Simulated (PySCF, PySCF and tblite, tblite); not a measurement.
# C₅H₆O₂: conformers and averaged spectra

Which conformers does C₅H₆O₂ (`C[C@H]1C=C1OC=O`) populate, and what do their averaged NMR parameters look like?

Programs: PySCF 2.14.0 with density-fitted response routines of our own, and tblite 0.8.0. All values are computed, except where a source is named. Atoms count from 0 throughout.

### Step 1. The starting structure

13 atoms, charge 0, multiplicity 1; geometry from: MMFF94s geometry.

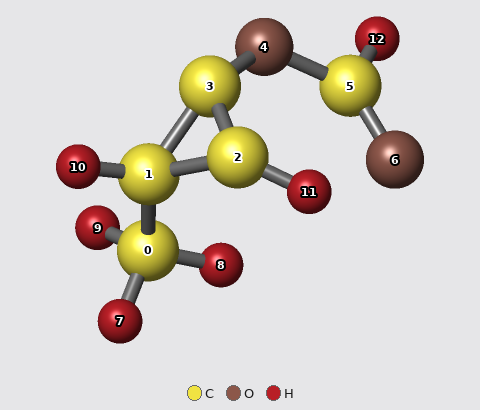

The starting geometry (carbon yellow, oxygen brown, hydrogen red), atoms numbered.

### Step 2. GFN2-xTB relaxation, conformer 1

The job: settings as JSON, then the geometry in Å.

```
{"job": {"xc": "GFN2-xTB", "basis": "xTB", "kind": "relax"}, "charge": 0, "multiplicity": 1}
C     -1.355700    -0.768100     0.317000
C     -1.097000     0.441600    -0.520500
C     -0.246100     1.501400    -0.029300
C      0.216900     0.752400    -1.028800
O      1.382700    -0.014500    -1.055000
C      2.146600    -0.275200     0.031900
O      1.975300     0.065100     1.190700
H     -2.283500    -0.620500     0.891000
H     -0.562000    -0.991800     1.035400
H     -1.501700    -1.643900    -0.319100
H     -1.930500     0.712100    -1.141300
H      0.244200     1.719100     0.896300
H      3.006400    -0.877300    -0.286000
```

Command:

```
OMP_NUM_THREADS=1 python ens_run.py task.json out
```

The driver reads the study from task.json and runs its stages one after another.

The program printed:

```text
step      E/eV     max force
  0    -591.87994    3.284
  1    -592.04659    2.875
  2    -592.22040    1.414
  3    -592.35897    2.233
  4    -592.47884    1.810
  5    -592.55969    0.937
  6    -592.65251    0.909
  7    -592.70007    0.868
  8    -592.75299    0.653
  9    -592.78128    0.585
 10    -592.80940    0.500
 11    -592.83398    0.477
 12    -592.86127    0.459
 13    -592.89021    0.547
 14    -592.91893    0.600
 15    -592.94011    0.593
 16    -592.96305    0.418
 17    -592.98069    0.348
 18    -592.99441    0.411
 19    -593.01072    0.513
 20    -593.02318    0.399
 21    -593.03283    0.229
 22    -593.03874    0.179
 23    -593.04228    0.150
 24    -593.04497    0.140
 25    -593.04795    0.134
 26    -593.05183    0.216
 27    -593.05645    0.253
 28    -593.06087    0.207
 29    -593.06459    0.167
 30    -593.06779    0.165
 31    -593.07116    0.210
 32    -593.07480    0.215
 33    -593.07841    0.171
 34    -593.08192    0.178
 35    -593.08549    0.185
 36    -593.08879    0.156
 37    -593.09151    0.154
 38    -593.09356    0.127
 39    -593.09504    0.108
 40    -593.09608    0.098
 41    -593.09699    0.086
 42    -593.09795    0.103
 43    -593.09908    0.101
 44    -593.10041    0.108
 45    -593.10184    0.102
 46    -593.10318    0.117
 47    -593.10429    0.101
 48    -593.10515    0.088
 49    -593.10589    0.080
 50    -593.10660    0.075
 51    -593.10732    0.085
 52    -593.10804    0.094
 53    -593.10879    0.089
 54    -593.10957    0.089
 55    -593.11040    0.085
 56    -593.11129    0.089
 57    -593.11227    0.081
 58    -593.11327    0.095
 59    -593.11426    0.111
 60    -593.11541    0.106
 61    -593.11716    0.132
 62    -593.11959    0.203
 63    -593.12294    0.187
 64    -593.12558    0.456
 65    -593.12790    0.191
 66    -593.13011    0.159
 67    -593.13266    0.304
 68    -593.13537    0.182
 69    -593.13900    0.694
 70    -593.14776    0.155
 71    -593.15200    0.781
 72    -593.15668    0.242
 73    -593.15721    0.372
 74    -593.16268    0.211
 75    -593.16451    0.129
 76    -593.16661    0.157
 77    -593.16758    0.143
 78    -593.16841    0.191
 79    -593.16950    0.102
 80    -593.17050    0.082
 81    -593.17083    0.081
 82    -593.17130    0.108
 83    -593.17201    0.140
 84    -593.17243    0.111
 85    -593.17284    0.114
 86    -593.17317    0.086
 87    -593.17350    0.118
 88    -593.17385    0.049
 89    -593.17416    0.072
 90    -593.17446    0.052
 91    -593.17464    0.060
 92    -593.17488    0.042
 93    -593.17506    0.044
 94    -593.17520    0.028
 95    -593.17520    0.028
 96    -593.17524    0.022
 97    -593.17528    0.025
 98    -593.17530    0.015
 99    -593.17532    0.011
100    -593.17534    0.011
101    -593.17535    0.015
102    -593.17538    0.020
103    -593.17540    0.017
104    -593.17545    0.017
105    -593.17548    0.018
106    -593.17554    0.023
107    -593.17561    0.028
108    -593.17571    0.032
109    -593.17582    0.028
110    -593.17592    0.026
111    -593.17600    0.025
112    -593.17607    0.022
113    -593.17613    0.020
114    -593.17617    0.018
115    -593.17620    0.015
116    -593.17622    0.010
117    -593.17623    0.009
118    -593.17624    0.010
119    -593.17626    0.012
120    -593.17627    0.013
121    -593.17630    0.012
122    -593.17631    0.010
123    -593.17632    0.011
124    -593.17633    0.009
125    -593.17634    0.009
126    -593.17635    0.008
127    -593.17636    0.006
128    -593.17637    0.007
129    -593.17637    0.007
130    -593.17638    0.007
131    -593.17638    0.007
132    -593.17639    0.006
133    -593.17640    0.005
134    -593.17640    0.005
135    -593.17640    0.006
136    -593.17641    0.005
137    -593.17641    0.005
138    -593.17641    0.004
```

Relaxing gained 1.296 eV and moved the atoms by 0.73 Å on average (rms).

### Step 3. Shieldings, conformer 1: B3LYP/pcSseg-1 in methanol

The job: settings as JSON, then the geometry in Å.

```
{"job": {"xc": "B3LYP", "basis": "pcSseg-1", "solvent": "methanol", "kind": "nmr", "pop": true}, "charge": 0, "multiplicity": 1}
C     -1.921374    -0.769261     0.288184
C     -1.057439     0.269580    -0.392753
C     -0.131665     1.164068     0.411568
C      0.427074     0.218678    -0.287115
O      1.516225    -0.454341    -0.709939
C      2.718567    -0.073553    -0.259921
O      2.946979     0.819795     0.494439
H     -2.886109    -0.341714     0.554413
H     -1.440945    -1.131134     1.194026
H     -2.095499    -1.614333    -0.375500
H     -1.499660     0.666524    -1.304458
H     -0.054487     1.982948     1.081625
H      3.473945    -0.736771    -0.712296
```

The program printed:

```text
coarse grid: 11328 points
cycle   1  E = -344.2299543685  dE =  1.336e+00  |g| = 9.210e-01  |ddm| = 3.295e+00
cycle   2  E = -343.8561625116  dE =  3.738e-01  |g| = 1.673e+00  |ddm| = 1.456e+00
cycle   3  E = -344.3767151735  dE = -5.206e-01  |g| = 2.754e-01  |ddm| = 1.029e+00
cycle   4  E = -344.3899108599  dE = -1.320e-02  |g| = 8.357e-02  |ddm| = 2.226e-01
cycle   5  E = -344.3909348582  dE = -1.024e-03  |g| = 2.608e-02  |ddm| = 5.481e-02
cycle   6  E = -344.3910704242  dE = -1.356e-04  |g| = 7.399e-03  |ddm| = 2.290e-02
cycle   7  E = -344.3910819885  dE = -1.156e-05  |g| = 2.800e-03  |ddm| = 7.334e-03
cycle   8  E = -344.3910836408  dE = -1.652e-06  |g| = 5.973e-04  |ddm| = 2.123e-03
final grid: 110688 points
cycle   9  E = -344.4678855404  dE = -3.125e-05  |g| = 6.355e-03  |ddm| = 2.002e-02
cycle  10  E = -344.4678769696  dE =  8.571e-06  |g| = 9.275e-03  |ddm| = 1.051e-02
cycle  11  E = -344.4678939245  dE = -1.695e-05  |g| = 1.390e-03  |ddm| = 6.019e-03
cycle  12  E = -344.4678942684  dE = -3.439e-07  |g| = 2.909e-04  |ddm| = 9.048e-04
cycle  13  E = -344.4678942798  dE = -1.141e-08  |g| = 1.522e-04  |ddm| = 2.804e-04
cycle  14  E = -344.4678942839  dE = -4.085e-09  |g| = 3.554e-05  |ddm| = 1.156e-04
cycle  15  E = -344.4678942842  dE = -2.572e-10  |g| = 1.127e-05  |ddm| = 3.109e-05
converged SCF energy = -344.4678942842

GIAO shielding tensors (ppm)
atom      isotropic    diamagn.    paramagn.     s11        s22        s33       span
  0 C      156.558     246.597     -90.039    128.729    155.408    185.538     56.809
  1 C      157.066     247.634     -90.568    113.029    135.385    222.785    109.757
  2 C       85.457     259.883    -174.426     -8.034     97.823    166.581    174.615
  3 C       32.219     256.060    -223.841   -109.996     98.575    108.077    218.073
  4 O       89.717     400.641    -310.923   -116.913    133.601    252.463    369.377
  5 C       15.773     242.089    -226.317    -86.431     66.750     66.999    153.429
  6 O     -109.466     402.542    -512.008   -401.873   -221.770    295.244    697.117
  7 H       30.023      28.599       1.424     26.461     28.016     35.593      9.131
  8 H       31.411      30.597       0.814     28.509     29.728     35.996      7.488
  9 H       30.033      29.532       0.501     26.302     28.166     35.630      9.328
 10 H       29.440      30.803      -1.363     23.196     27.908     37.215     14.018
 11 H       25.588      34.089      -8.501     23.189     24.591     28.985      5.796
 12 H       23.402      24.977      -1.575     18.635     23.540     28.031      9.396
```

Wall time 14 s (1 thread of Arm Neoverse V1, shared host).

Key values: HOMO -6.83 eV, LUMO -0.96 eV; dipole 1.76 D.

### Step 4. Couplings, conformer 1: B3LYP/6-31G*+pcJ-1

The job, as its differences from that of step 3:

```diff
@@ -1,2 +1,2 @@
-{"job": {"xc": "B3LYP", "basis": "pcSseg-1", "solvent": "methanol", "kind": "nmr", "pop": true}, "charge": 0, "multiplicity": 1}
+{"job": {"xc": "B3LYP", "basis": {"default": "6-31G*", "H": "pcJ-1"}, "nuclei": ["H", "F", "P", "Si", "B"], "kind": "j"}, "charge": 0, "multiplicity": 1}
 C     -1.921374    -0.769261     0.288184
```

The program printed:

```text
coarse grid: 11328 points
cycle   1  E = -344.3683414527  dE =  1.370e+00  |g| = 9.334e-01  |ddm| = 3.477e+00
cycle   2  E = -343.8257595646  dE =  5.426e-01  |g| = 1.887e+00  |ddm| = 2.011e+00
cycle   3  E = -344.5230632617  dE = -6.973e-01  |g| = 3.467e-01  |ddm| = 1.540e+00
cycle   4  E = -344.5458759815  dE = -2.281e-02  |g| = 1.040e-01  |ddm| = 3.403e-01
cycle   5  E = -344.5475821468  dE = -1.706e-03  |g| = 3.813e-02  |ddm| = 8.815e-02
cycle   6  E = -344.5478794153  dE = -2.973e-04  |g| = 1.274e-02  |ddm| = 3.882e-02
cycle   7  E = -344.5479192342  dE = -3.982e-05  |g| = 3.513e-03  |ddm| = 1.328e-02
cycle   8  E = -344.5479218550  dE = -2.621e-06  |g| = 8.375e-04  |ddm| = 3.077e-03
final grid: 110688 points
cycle   9  E = -344.4896888517  dE = -2.607e-05  |g| = 6.214e-03  |ddm| = 1.962e-02
cycle  10  E = -344.4896803224  dE =  8.529e-06  |g| = 8.938e-03  |ddm| = 1.281e-02
cycle  11  E = -344.4896977125  dE = -1.739e-05  |g| = 2.068e-03  |ddm| = 7.755e-03
cycle  12  E = -344.4896985329  dE = -8.203e-07  |g| = 3.835e-04  |ddm| = 1.647e-03
cycle  13  E = -344.4896985595  dE = -2.664e-08  |g| = 1.423e-04  |ddm| = 4.299e-04
cycle  14  E = -344.4896985631  dE = -3.580e-09  |g| = 5.746e-05  |ddm| = 1.414e-04
cycle  15  E = -344.4896985639  dE = -7.565e-10  |g| = 1.322e-05  |ddm| = 5.353e-05
converged SCF energy = -344.4896985639

Indirect spin-spin couplings (Hz)
  i      j    bonds     total        FC       PSO       DSO        SD
  7 H    8 H    2    -13.908   -13.391     2.142    -2.659         -
  7 H    9 H    2    -14.741   -14.268     2.255    -2.729         -
  7 H   10 H    3      1.881     2.006     0.470    -0.596         -
  7 H   11 H    4      1.172     1.408     0.472    -0.708         -
  8 H    9 H    2    -13.909   -13.400     2.132    -2.641         -
  8 H   10 H    3      9.923    10.834     1.951    -2.862         -
  8 H   12 H    6     -0.201     0.008     0.412    -0.621         -
  9 H   10 H    3      1.544     1.670     0.462    -0.588         -
 10 H   11 H    3     -2.741    -2.077     1.276    -1.940         -
 10 H   12 H    5     -0.726    -0.345     0.784    -1.165         -
 11 H   12 H    5      0.151     0.686     0.997    -1.532         -
```

Wall time 12 s (1 thread of Arm Neoverse V1, shared host).

Key values: HOMO -6.61 eV, LUMO -0.65 eV; dipole 1.18 D.

### Step 5. Boltzmann average: properties at B3LYP/pcSseg-1 in methanol

The job: settings as JSON, then the geometry in Å.

```
{"job": {"study": "conf", "smiles": "C[C@H]1C=C1OC=O", "search": {"seed": 9094, "n_embed": 90, "ff_keep": 18, "window": 1.0, "nmax": 10, "temps": [150, 298.15, 450, 500, 800], "t_ref": 298.15, "order": 0.002, "w0": 200.0}, "level": {"nmr": {"xc": "B3LYP", "basis": "pcSseg-1", "solvent": "methanol"}, "j": {"xc": "B3LYP", "basis": {"default": "6-31G*", "H": "pcJ-1"}, "nuclei": ["H", "F", "P", "Si", "B"]}}, "kind": "conf"}, "charge": 0, "multiplicity": 1}
C     -1.921374    -0.769261     0.288184
C     -1.057439     0.269580    -0.392753
C     -0.131665     1.164068     0.411568
C      0.427074     0.218678    -0.287115
O      1.516225    -0.454341    -0.709939
C      2.718567    -0.073553    -0.259921
O      2.946979     0.819795     0.494439
H     -2.886109    -0.341714     0.554413
H     -1.440945    -1.131134     1.194026
H     -2.095499    -1.614333    -0.375500
H     -1.499660     0.666524    -1.304458
H     -0.054487     1.982948     1.081625
H      3.473945    -0.736771    -0.712296
```

The program printed:

```text
conformer  sym    E(xTB)   E(DFT)   G(298.15 K)  weight  dipole/D
    1     C1      0.000    0.000    0.000   1.0000    1.757

mean shielding (ppm) by class
class atoms           150 K   298.15 K      450 K      500 K      800 K
  0 C  0            156.558    156.558    156.558    156.558    156.558
  1 C  1            157.066    157.066    157.066    157.066    157.066
  2 C  2             85.457     85.457     85.457     85.457     85.457
  3 C  3             32.219     32.219     32.219     32.219     32.219
  4 O  4             89.717     89.717     89.717     89.717     89.717
  5 C  5             15.773     15.773     15.773     15.773     15.773
  6 O  6           -109.466   -109.466   -109.466   -109.466   -109.466
  7 H  7,8,9         30.489     30.489     30.489     30.489     30.489
  8 H  10             29.44      29.44      29.44      29.44      29.44
  9 H  11            25.588     25.588     25.588     25.588     25.588
 10 H  12            23.402     23.402     23.402     23.402     23.402
```

The search (ETKDG and KDG, MMFF94s, GFN2-xTB) embedded 90 structures, kept 3 distinct ones after the force field and 1 after xTB; 1 was carried on (window 1.0 kcal/mol at the search's own energies). Energies: B3LYP/pcSseg-1 in methanol with D3(BJ).

The conformers at 298 K:

```
no.  group  mirror pair  ΔE xTB  ΔE DFT    ΔG  weight (%)  μ (D)  C1–C3–O4–C5 (°)  C3–O4–C5–O6 (°)     A, B, C (GHz)
  1     C1           no    0.00    0.00  0.00       100.0   1.76             -179                0  7.70, 1.55, 1.40
```

Energies in kcal/mol. ΔG holds xTB vibrations and rotation, symmetry numbers and mirror pairs.

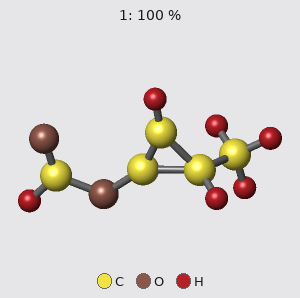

The one conformer.

Shifts against references run at the same level (1H TMS 31.81, 13C TMS 182.8 ppm of shielding), by class of atoms, at 298 K:

```
     atoms                                                  environment     average
        C5                                        ester carbonyl carbon       167.0
        C3                                 alkene carbon bearing oxygen       150.6
        C2                β carbon of an enol-ether or enamine type C=C        97.4
        C0                                                methyl carbon        26.3
        C1                                   three-membered-ring carbon        25.8
       H12                         hydrogen on an ester carbonyl carbon        8.41
       H11  hydrogen on a β carbon of an enol-ether or enamine type C=C        6.22
       H10                     hydrogen on a three-membered-ring carbon        2.37
H7, H8, H9                                  hydrogen on a methyl carbon        1.32
        O6                                        ester carbonyl oxygen  -109.5 (σ)
        O4                                          ester alkoxy oxygen    89.7 (σ)
```

Couplings (Hz, B3LYP/6-31G*+pcJ-1; one pair named for each class), from conformers that hold 100 % of the weight:

```
   pair  bonds  average
  H7–H8      2    -14.2
 H7–H10      3      4.5
H10–H11      3     -2.7
```

Effective distances for nuclear Overhauser effects, ⟨r⁻⁶⟩^(−1/6) over all pairs of two classes (Å): H7···H10 2.64; H10···H11 3.08; H7···H11 3.70.

### Step 6. Shieldings, conformer 1: B3LYP/def2-SVP

The job, as its differences from that of step 4:

```diff
@@ -1,2 +1,2 @@
-{"job": {"xc": "B3LYP", "basis": {"default": "6-31G*", "H": "pcJ-1"}, "nuclei": ["H", "F", "P", "Si", "B"], "kind": "j"}, "charge": 0, "multiplicity": 1}
+{"job": {"xc": "B3LYP", "basis": "def2-SVP", "kind": "nmr", "pop": false}, "charge": 0, "multiplicity": 1}
 C     -1.921374    -0.769261     0.288184
```

The program printed:

```text
coarse grid: 11328 points
cycle   1  E = -343.9835226565  dE =  1.312e+00  |g| = 9.260e-01  |ddm| = 3.973e+00
cycle   2  E = -343.4289832812  dE =  5.545e-01  |g| = 1.897e+00  |ddm| = 2.231e+00
cycle   3  E = -344.1361917444  dE = -7.072e-01  |g| = 3.387e-01  |ddm| = 1.699e+00
cycle   4  E = -344.1576900911  dE = -2.150e-02  |g| = 1.035e-01  |ddm| = 3.620e-01
cycle   5  E = -344.1593861858  dE = -1.696e-03  |g| = 3.628e-02  |ddm| = 9.188e-02
cycle   6  E = -344.1596562100  dE = -2.700e-04  |g| = 1.231e-02  |ddm| = 4.148e-02
cycle   7  E = -344.1596931277  dE = -3.692e-05  |g| = 3.560e-03  |ddm| = 1.543e-02
cycle   8  E = -344.1596958626  dE = -2.735e-06  |g| = 8.060e-04  |ddm| = 3.403e-03
final grid: 110688 points
cycle   9  E = -344.2351099095  dE = -3.117e-05  |g| = 5.821e-03  |ddm| = 2.651e-02
cycle  10  E = -344.2350999844  dE =  9.925e-06  |g| = 9.119e-03  |ddm| = 1.287e-02
cycle  11  E = -344.2351172594  dE = -1.728e-05  |g| = 1.718e-03  |ddm| = 8.135e-03
cycle  12  E = -344.2351178376  dE = -5.782e-07  |g| = 3.215e-04  |ddm| = 1.464e-03
cycle  13  E = -344.2351178545  dE = -1.691e-08  |g| = 1.391e-04  |ddm| = 4.090e-04
cycle  14  E = -344.2351178582  dE = -3.701e-09  |g| = 5.063e-05  |ddm| = 1.547e-04
cycle  15  E = -344.2351178588  dE = -5.962e-10  |g| = 1.242e-05  |ddm| = 6.010e-05
converged SCF energy = -344.2351178588

GIAO shielding tensors (ppm)
atom      isotropic    diamagn.    paramagn.     s11        s22        s33       span
  0 C      169.084     244.869     -75.785    144.312    169.302    193.637     49.325
  1 C      170.040     250.359     -80.319    129.271    151.144    229.705    100.434
  2 C      103.172     254.835    -151.663     17.889    114.508    177.120    159.232
  3 C       54.930     260.220    -205.291    -73.590    113.001    125.378    198.967
  4 O      121.148     399.045    -277.897    -66.606    157.155    272.894    339.499
  5 C       42.703     249.823    -207.120    -52.797     86.107     94.800    147.598
  6 O      -96.488     396.255    -492.743   -388.426   -216.843    315.805    704.231
  7 H       30.374      28.559       1.815     26.945     28.390     35.786      8.842
  8 H       31.637      31.642      -0.005     28.706     29.999     36.205      7.499
  9 H       30.383      29.813       0.570     26.786     28.554     35.810      9.023
 10 H       29.775      31.316      -1.541     23.638     28.205     37.481     13.843
 11 H       26.100      35.361      -9.261     23.656     25.305     29.338      5.682
 12 H       24.028      26.379      -2.350     19.503     23.933     28.649      9.145
```

Wall time 9.6 s (1 thread of Arm Neoverse V1, shared host).

In short: HOMO -6.79 eV, LUMO -0.85 eV; dipole 1.21 D.

### Step 7. The ensemble: properties at B3LYP/def2-SVP

The job: settings as JSON, then the geometry in Å.

```
{"job": {"study": "conf", "smiles": "C[C@H]1C=C1OC=O", "search": {"seed": 9094, "n_embed": 90, "ff_keep": 18, "window": 1.0, "nmax": 10, "temps": [150, 298.15, 450, 500, 800], "t_ref": 298.15, "order": 0.002, "w0": 200.0}, "level": {"nmr": {"xc": "B3LYP", "basis": "def2-SVP"}, "change": "B3LYP/def2-SVP", "top": 4}, "kind": "conf"}, "charge": 0, "multiplicity": 1}
C     -1.921374    -0.769261     0.288184
C     -1.057439     0.269580    -0.392753
C     -0.131665     1.164068     0.411568
C      0.427074     0.218678    -0.287115
O      1.516225    -0.454341    -0.709939
C      2.718567    -0.073553    -0.259921
O      2.946979     0.819795     0.494439
H     -2.886109    -0.341714     0.554413
H     -1.440945    -1.131134     1.194026
H     -2.095499    -1.614333    -0.375500
H     -1.499660     0.666524    -1.304458
H     -0.054487     1.982948     1.081625
H      3.473945    -0.736771    -0.712296
```

The program printed:

```text
conformer  sym    E(xTB)   E(DFT)   G(298.15 K)  weight  dipole/D
    1     C1      0.000    0.000    0.000   1.0000    1.208

mean shielding (ppm) by class
class atoms           150 K   298.15 K      450 K      500 K      800 K
  0 C  0            169.084    169.084    169.084    169.084    169.084
  1 C  1             170.04     170.04     170.04     170.04     170.04
  2 C  2            103.172    103.172    103.172    103.172    103.172
  3 C  3              54.93      54.93      54.93      54.93      54.93
  4 O  4            121.147    121.147    121.147    121.147    121.147
  5 C  5             42.703     42.703     42.703     42.703     42.703
  6 O  6            -96.488    -96.488    -96.488    -96.488    -96.488
  7 H  7,8,9         30.798     30.798     30.798     30.798     30.798
  8 H  10            29.775     29.775     29.775     29.775     29.775
  9 H  11              26.1       26.1       26.1       26.1       26.1
 10 H  12            24.028     24.028     24.028     24.028     24.028
```

It took 9.7 s on 1 thread of Arm Neoverse V1, shared host. This counts the runs that the step sums up.

Against the first level, at 298 K (shieldings, ppm; largest changes first):

```
atoms  B3LYP/pcSseg-1 in methanol  B3LYP/def2-SVP  change
   O4                        89.7           121.1   +31.4
   C5                        15.8            42.7   +26.9
   C3                        32.2            54.9   +22.7
   C2                        85.5           103.2   +17.7
   O6                      -109.5           -96.5   +13.0
   C1                       157.1           170.0   +13.0
   C0                       156.6           169.1   +12.5
  H12                       23.40           24.03   +0.63
  H11                       25.59           26.10   +0.51
  H10                       29.44           29.77   +0.33
```

Weights: from B3LYP/pcSseg-1 in methanol energies 1: 100 %; from B3LYP/def2-SVP energies 1: 100 % (with a dispersion term where the level has one and the same thermal terms, so they don't follow from the SCF energies alone).

### Step 8. Outcome

```
                                        quantity                                                 value
                                      conformers  1; the first in weight is no. 1 (C1), 100 % at 298 K
                         root-mean-square dipole                                                1.76 D
averaged 13C shifts (B3LYP/pcSseg-1 in methanol)                    167.0, 150.6, 97.4, 26.3, 25.8 ppm
 averaged 1H shifts (B3LYP/pcSseg-1 in methanol)                            8.41, 6.22, 2.37, 1.32 ppm
```

**Reading.** The search found one conformer in the window, so the averages are its own values. Between B3LYP/pcSseg-1 in methanol and B3LYP/def2-SVP, O4 changes most, by 31.4 ppm of raw shielding.
